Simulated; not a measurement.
# Formation energy of Ca_B in BN

Ca on a B site (Ca_B) in BN (P6₃mc), in a supercell of 128 atoms. The total energies were computed with r²SCAN. Formation energies are given with chemical potentials of the pure elements. For B that is the B-rich limit. Other conditions shift all charge states alike, by an amount that depends on the compounds of Ca too. Each straight piece belongs to one charge state, whose charge is the slope; dots mark the transition levels.

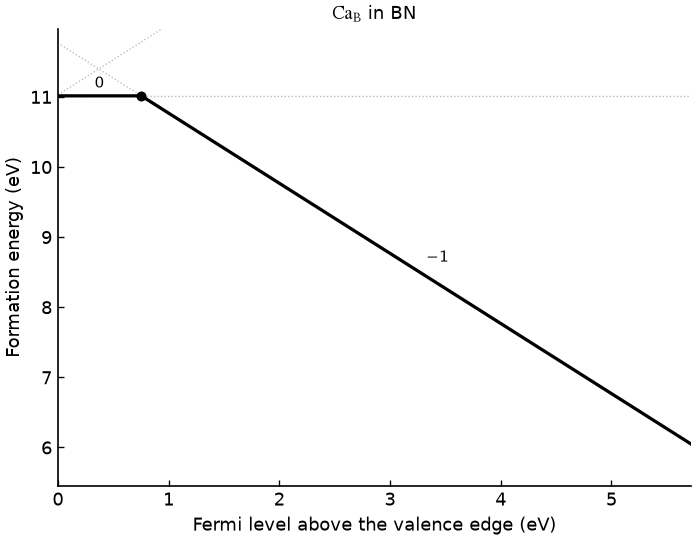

As the Fermi level rises through the gap, the lowest state goes 0 → −1. The transition level is ε(0/−1) = 0.75 eV above the valence edge. ε(+1/0) lies less than 0.2 eV outside the gap, too little to rule it out inside.

Charge states from +1 to −1 were run. The corrections for finite cell size reach 0.51 eV. The gap is 5.72 eV in r²SCAN, as a rule still less than the measured one. The chemical potential of Ca is that of the pure element; where a compound with the host's elements holds it more firmly, the true limit is lower, which raises all these energies alike and leaves the levels alone.

Measured cost of this study's runs, whether or not they are used above, all on 4 threads of Arm Neoverse V1, shared host:

| run | level | formula | atoms | charge | k-mesh | cutoff | runs | wall time |
| --- | --- | --- | --- | --- | --- | --- | --- | --- |
| relaxation of atoms | r2SCAN | CaB63N64 | 128 | -1 | 1×1×1 | 500 eV | 1 | 4 min |
| relaxation of atoms | r2SCAN, spin-polarised | CaB63N64 | 128 | 0 | 1×1×1 | 500 eV | 1 | 17 min |
| relaxation of atoms | r2SCAN | CaB63N64 | 128 | +1 | 1×1×1 | 500 eV | 1 | 9.5 min |
| relaxation of atoms | r2SCAN, spin-polarised | CaB63N64 | 128 | +1 | 1×1×1 | 500 eV | 1 | 15 min |
| relaxation of atoms | r2SCAN | BN | 16 | 0 | 2×2×2 | 500 eV | 1 | 4.2 s |
| SCF and bands | r2SCAN | BN | 4 | 0 | 12×12×7 | 500 eV | 2 | 5 s each |
| SCF, from a saved state | r2SCAN | CaB63N64 | 128 | -1 | 2×2×2 | 500 eV | 1 | 3.7 min |
| SCF, from a saved state | r2SCAN, spin-polarised | CaB63N64 | 128 | 0 | 2×2×2 | 500 eV | 3 | 10 to 11 min each |
| SCF and fields at the nuclei, from a saved state | r2SCAN, spin-polarised | CaB63N64 | 128 | 0 | 2×2×2 | 500 eV | 1 | 9.2 min |
| SCF, from a saved state | r2SCAN | CaB63N64 | 128 | +1 | 2×2×2 | 500 eV | 1 | 3.9 min |
| SCF and fields at the nuclei, from a saved state | r2SCAN, spin-polarised | CaB63N64 | 128 | +1 | 2×2×2 | 500 eV | 1 | 8.5 min |
| SCF | r2SCAN | BN | 16 | 0 | 4×4×4 | 500 eV | 1 | 5.6 s |
| place-levels (post-processing) | r2SCAN | CaB63N64 | 128 | 0 | – | – | 1 | 0.66 s |

Each time is that of one step. Some steps read the files of earlier runs, which need not all be listed here.
